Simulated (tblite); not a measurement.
## Geometry relaxation, with input and output: C5H8FNSi2

- system: C5H8FNSi2
- method: GFN2-xTB geometry optimisation, gas phase (tblite 0.8.0)

It belongs to a series of runs on one base structure; here: C replaced by Si.

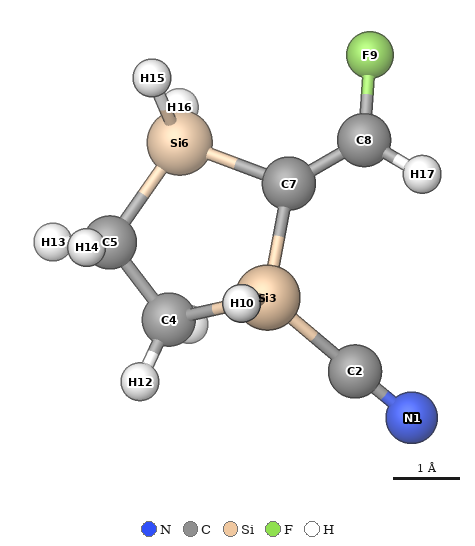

*The input geometry (ball-and-stick view, seen at a tilt; atoms are numbered from 1 in the order of the input).*

Summary

| quantity | value |
| --- | --- |
| outcome | converged |
| total energy | −702.0444 eV |
| hardware | 1 CPU thread, shared host |
| wall time | 0.76 s |
| peak memory | 0.18 GiB |

Input file
```
{"job": {"kind": "relax", "xc": "GFN2-xTB", "basis": "xTB"}, "charge": 0, "multiplicity": 1}
N     -1.247100    -3.658200    -0.369800
C     -1.049900    -2.574500    -0.030700
Si    -0.717700    -0.885300     0.515700
C     -1.473300     0.354800    -0.695700
C     -0.870300     1.677300    -0.301100
Si     0.979200     1.393700    -0.160200
C      1.058100    -0.398300     0.345200
C      2.144200    -1.142000     0.547200
F      3.407400    -0.638900     0.380000
H     -1.232600    -0.607900     1.880400
H     -1.208400     0.073800    -1.725300
H     -2.571600     0.324200    -0.532900
H     -1.121900     2.483500    -1.007300
H     -1.285500     1.934900     0.682700
H      1.478000     2.182200     0.995000
H      1.697700     1.672500    -1.374200
H      2.006400    -2.179800     0.841100
```

The first line tells a small driver script what to run in tblite; the rest is the geometry in Å.

Launched with:
```bash
OMP_NUM_THREADS=1 python <driver script> task.json out
```

What the program printed
```
step      E/eV     max force
  0    -701.63866    2.317
  1    -701.67545    5.433
  2    -701.79129    2.083
  3    -701.84563    1.440
  4    -701.89158    0.649
  5    -701.93902    0.535
  6    -701.94730    0.250
  7    -701.95586    0.234
  8    -701.96476    0.387
  9    -701.97480    0.345
 10    -701.98222    0.218
 11    -701.98841    0.161
 12    -701.99403    0.291
 13    -701.99919    0.273
 14    -702.00326    0.157
 15    -702.00637    0.162
 16    -702.00935    0.181
 17    -702.01269    0.218
 18    -702.01559    0.170
 19    -702.01728    0.099
 20    -702.01809    0.065
 21    -702.01864    0.072
 22    -702.01926    0.084
 23    -702.02002    0.102
 24    -702.02090    0.084
 25    -702.02171    0.072
 26    -702.02236    0.068
 27    -702.02289    0.060
 28    -702.02340    0.054
 29    -702.02391    0.068
 30    -702.02433    0.054
 31    -702.02472    0.051
 32    -702.02521    0.059
 33    -702.02592    0.094
 34    -702.02678    0.105
 35    -702.02750    0.075
 36    -702.02800    0.054
 37    -702.02846    0.062
 38    -702.02915    0.087
 39    -702.03001    0.081
 40    -702.03069    0.068
 41    -702.03107    0.050
 42    -702.03131    0.037
 43    -702.03157    0.045
 44    -702.03189    0.053
 45    -702.03226    0.052
 46    -702.03266    0.064
 47    -702.03309    0.060
 48    -702.03354    0.061
 49    -702.03399    0.063
 50    -702.03438    0.042
 51    -702.03468    0.042
 52    -702.03489    0.041
 53    -702.03508    0.033
 54    -702.03529    0.037
 55    -702.03552    0.048
 56    -702.03575    0.044
 57    -702.03597    0.049
 58    -702.03617    0.032
 59    -702.03637    0.061
 60    -702.03656    0.036
 61    -702.03670    0.026
 62    -702.03681    0.030
 63    -702.03694    0.030
 64    -702.03712    0.041
 65    -702.03733    0.040
 66    -702.03749    0.026
 67    -702.03759    0.026
 68    -702.03770    0.029
 69    -702.03790    0.044
 70    -702.03821    0.055
 71    -702.03859    0.049
 72    -702.03889    0.038
 73    -702.03910    0.042
 74    -702.03933    0.047
 75    -702.03971    0.057
 76    -702.04033    0.063
 77    -702.04102    0.076
 78    -702.04150    0.064
 79    -702.04181    0.040
 80    -702.04203    0.040
 81    -702.04226    0.075
 82    -702.04251    0.064
 83    -702.04277    0.083
 84    -702.04301    0.052
 85    -702.04320    0.034
 86    -702.04334    0.028
 87    -702.04345    0.028
 88    -702.04354    0.061
 89    -702.04366    0.038
 90    -702.04380    0.055
 91    -702.04393    0.025
 92    -702.04403    0.020
 93    -702.04411    0.032
 94    -702.04419    0.032
 95    -702.04425    0.018
 96    -702.04429    0.013
 97    -702.04432    0.012
 98    -702.04433    0.011
 99    -702.04435    0.010
100    -702.04437    0.007
```

Trajectory as extended XYZ (Å, eV, eV/Å), 6 of the 101 frames kept, from step=0 to step=100
```
17
Properties=species:S:1:pos:R:3:forces:R:3 step=0 energy=-701.63866
N    -1.2471   -3.6582   -0.3698    0.1350   0.7790   0.2230
C    -1.0499   -2.5745   -0.0307   -0.3890  -2.2180  -0.5440
Si   -0.7177   -0.8853    0.5157   -0.3430   0.7330   0.8540
C    -1.4733    0.3548   -0.6957   -0.7790  -0.8270   0.1320
C    -0.8703    1.6773   -0.3011   -0.3450   0.5340  -0.0630
Si    0.9792    1.3937   -0.1602    0.9680   1.1450   0.7280
C     1.0581   -0.3983    0.3452    1.0180  -0.3180   0.0410
C     2.1442   -1.1420    0.5472   -0.7050   0.5940  -0.2000
F     3.4074   -0.6389    0.3800   -0.9210  -0.7290   0.2210
H    -1.2326   -0.6079    1.8804    0.0880  -0.2530  -0.2080
H    -1.2084    0.0738   -1.7253   -0.4050   0.2100   0.1920
H    -2.5716    0.3242   -0.5329    0.4560   0.2380  -0.6420
H    -1.1219    2.4835   -1.0073   -0.0570  -0.2360   0.2810
H    -1.2855    1.9349    0.6827    0.1160   0.2470  -0.2760
H     1.4780    2.1822    0.9950   -0.0010  -0.0690  -0.2670
H     1.6977    1.6725   -1.3742    0.2260   0.0540  -0.4350
H     2.0064   -2.1798    0.8411    0.9390   0.1160  -0.0380
17
Properties=species:S:1:pos:R:3:forces:R:3 step=20 energy=-702.01809
N    -1.2439   -3.7723   -0.3574    0.0130  -0.0330  -0.0340
C    -1.0571   -2.6885   -0.0392    0.0140   0.0430   0.0240
Si   -0.7790   -0.9371    0.5440    0.0610  -0.0150   0.0010
C    -1.5050    0.3559   -0.6451   -0.0260   0.0000   0.0200
C    -0.8465    1.6985   -0.3047    0.0270   0.0250  -0.0090
Si    1.0442    1.4748   -0.1206    0.0140  -0.0160   0.0000
C     1.0080   -0.3596    0.3858    0.0110   0.0310   0.0150
C     2.0737   -1.1200    0.5448    0.0240  -0.0030   0.0110
F     3.3247   -0.6388    0.3865    0.0000  -0.0050   0.0050
H    -1.2779   -0.8732    1.9239   -0.0270  -0.0150  -0.0170
H    -1.2549    0.0828   -1.6738   -0.0440   0.0110   0.0050
H    -2.5906    0.4349   -0.5943   -0.0230   0.0090  -0.0050
H    -1.0944    2.4440   -1.0608   -0.0220  -0.0030   0.0130
H    -1.2644    2.0616    0.6373    0.0190   0.0290  -0.0430
H     1.5986    2.3229    0.9370   -0.0130  -0.0210   0.0180
H     1.7592    1.6974   -1.3802   -0.0210  -0.0610   0.0030
H     2.0983   -2.1712    0.8067   -0.0080   0.0230  -0.0080
17
Properties=species:S:1:pos:R:3:forces:R:3 step=40 energy=-702.03069
N    -1.1271   -3.7598   -0.4552   -0.0010  -0.0090  -0.0240
C    -1.0037   -2.6801   -0.0943    0.0080  -0.0020   0.0070
Si   -0.7880   -0.9422    0.5506    0.0000   0.0230  -0.0070
C    -1.5439    0.3749   -0.5972   -0.0100   0.0570  -0.0060
C    -0.8369    1.7108   -0.3234    0.0400   0.0340  -0.0120
Si    1.0483    1.4510   -0.1294   -0.0010   0.0110  -0.0130
C     1.0000   -0.3666    0.4198   -0.0170   0.0170  -0.0070
C     2.0722   -1.1182    0.5788    0.0030  -0.0070   0.0070
F     3.3166   -0.6187    0.4192   -0.0130  -0.0300   0.0150
H    -1.3290   -0.9268    1.9140    0.0070  -0.0220   0.0270
H    -1.3828    0.0933   -1.6411    0.0070  -0.0090   0.0180
H    -2.6213    0.4877   -0.4727   -0.0140  -0.0240   0.0080
H    -1.0613    2.4240   -1.1183   -0.0230  -0.0250   0.0190
H    -1.2392    2.1477    0.5947    0.0210  -0.0510  -0.0400
H     1.6071    2.3256    0.9029    0.0120  -0.0080   0.0050
H     1.7719    1.5793   -1.3960   -0.0100   0.0110  -0.0080
H     2.1101   -2.1698    0.8379   -0.0080   0.0350   0.0080
17
Properties=species:S:1:pos:R:3:forces:R:3 step=60 energy=-702.03656
N    -1.0404   -3.7158   -0.5799   -0.0070   0.0150  -0.0050
C    -0.9588   -2.6543   -0.1573   -0.0080  -0.0260   0.0020
Si   -0.7894   -0.9402    0.5640   -0.0290   0.0130  -0.0040
C    -1.5718    0.3869   -0.5562    0.0180  -0.0050  -0.0090
C    -0.8326    1.7161   -0.3402    0.0130  -0.0090   0.0040
Si    1.0545    1.4419   -0.1794    0.0140   0.0110   0.0050
C     0.9949   -0.3584    0.4198    0.0040   0.0110  -0.0070
C     2.0524   -1.1170    0.6343   -0.0060   0.0060  -0.0010
F     3.3099   -0.6556    0.4788    0.0150   0.0190   0.0040
H    -1.3112   -0.9956    1.9344    0.0040  -0.0050  -0.0050
H    -1.4588    0.0826   -1.5996   -0.0090   0.0040  -0.0110
H    -2.6422    0.5158   -0.3879    0.0230  -0.0100   0.0050
H    -1.0749    2.4092   -1.1462   -0.0020   0.0040   0.0080
H    -1.2031    2.1777    0.5770    0.0020   0.0030   0.0070
H     1.6401    2.3144    0.8421   -0.0020   0.0040  -0.0200
H     1.7635    1.5586   -1.4565   -0.0300  -0.0140   0.0130
H     2.0609   -2.1543    0.9430    0.0000  -0.0200   0.0130
17
Properties=species:S:1:pos:R:3:forces:R:3 step=80 energy=-702.04203
N    -1.0638   -3.6695   -0.7377    0.0130   0.0100  -0.0030
C    -0.9518   -2.6347   -0.2594   -0.0220  -0.0280   0.0190
Si   -0.7756   -0.9573    0.5433   -0.0220  -0.0060   0.0030
C    -1.5781    0.3910   -0.5344   -0.0010  -0.0010  -0.0020
C    -0.8279    1.7116   -0.3101   -0.0030  -0.0030   0.0050
Si    1.0599    1.4206   -0.2428    0.0060   0.0060  -0.0200
C     1.0049   -0.3526    0.4334   -0.0160   0.0160  -0.0070
C     2.0576   -1.0864    0.7375    0.0020  -0.0040   0.0090
F     3.3180   -0.6190    0.6371    0.0110   0.0250  -0.0140
H    -1.2947   -1.0703    1.9120    0.0040  -0.0100  -0.0200
H    -1.5023    0.1045   -1.5863    0.0200   0.0210  -0.0010
H    -2.6423    0.5185   -0.3311    0.0040   0.0040   0.0110
H    -1.1010    2.4306   -1.0824   -0.0070   0.0090   0.0060
H    -1.1564    2.1426    0.6377   -0.0030   0.0130   0.0020
H     1.7321    2.3540    0.6633   -0.0130  -0.0250  -0.0050
H     1.6585    1.4382   -1.5798    0.0150  -0.0020  -0.0040
H     2.0558   -2.1097    1.0898    0.0130  -0.0240   0.0220
17
Properties=species:S:1:pos:R:3:forces:R:3 step=100 energy=-702.04437
N    -1.0543   -3.6545   -0.8170    0.0010  -0.0050   0.0010
C    -0.9542   -2.6329   -0.3089    0.0000   0.0030   0.0020
Si   -0.7813   -0.9714    0.5284    0.0020   0.0010  -0.0050
C    -1.5870    0.4008   -0.5184   -0.0030  -0.0010  -0.0040
C    -0.8218    1.7125   -0.2942   -0.0030  -0.0010  -0.0010
Si    1.0620    1.3952   -0.2905    0.0010  -0.0040  -0.0050
C     0.9987   -0.3611    0.4294    0.0010   0.0030  -0.0010
C     2.0556   -1.0617    0.7925    0.0040  -0.0010   0.0000
F     3.3080   -0.5689    0.6958    0.0000  -0.0030   0.0030
H    -1.2990   -1.1239    1.8924   -0.0060   0.0000   0.0040
H    -1.5272    0.1295   -1.5753   -0.0020   0.0040  -0.0010
H    -2.6465    0.5347   -0.2963    0.0030   0.0010   0.0030
H    -1.1127    2.4465   -1.0458    0.0000   0.0010   0.0030
H    -1.1155    2.1322    0.6704   -0.0040  -0.0010  -0.0030
H     1.7751    2.3316    0.5779    0.0060  -0.0010   0.0030
H     1.6233    1.3707   -1.6439   -0.0020   0.0030   0.0010
H     2.0698   -2.0674    1.1938    0.0030   0.0020  -0.0010
```

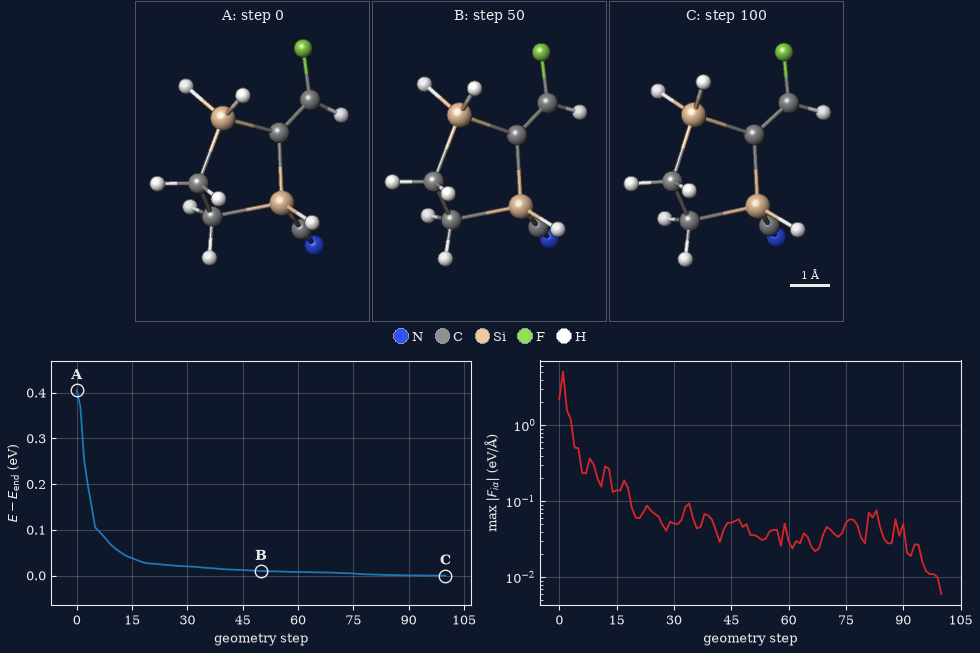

*Frames of the relaxation (ball-and-stick view, seen at a tilt) above the curves, on which the letters mark them (steps are counted from 0).*

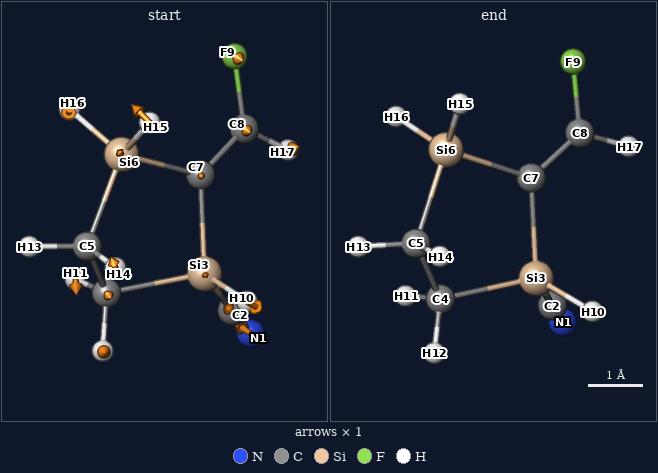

*Before (left) and after (right) the relaxation, at one scale (ball-and-stick view, seen at a tilt). The orange arrows give the displacements, at true length.*

H15 moves most after the best rigid fit: 0.54 Å. Largest moves by element: H 0.54 Å, N 0.49 Å, F 0.33 Å, C 0.30 Å, Si 0.16 Å. Among the contacts that change: C2–Si3 1.806 → 1.869 Å, Si6–C7 1.864 → 1.899 Å, Si3–C7 1.849 → 1.884 Å, C5–Si6 1.876 → 1.910 Å. Among the angles that change: F9–C8–H17 120.0° → 110.7°, C7–C8–H17 118.1° → 127.3°, Si3–C7–Si6 103.7° → 110.5°. Over 100 geometry steps the energy falls by 0.406 eV. The largest force component goes from 2.2 to 0.006 eV/Å. (Atoms are counted from 1 in the order of the input.)

Hardware: one thread of Arm Neoverse V2. The machine was shared with other jobs.
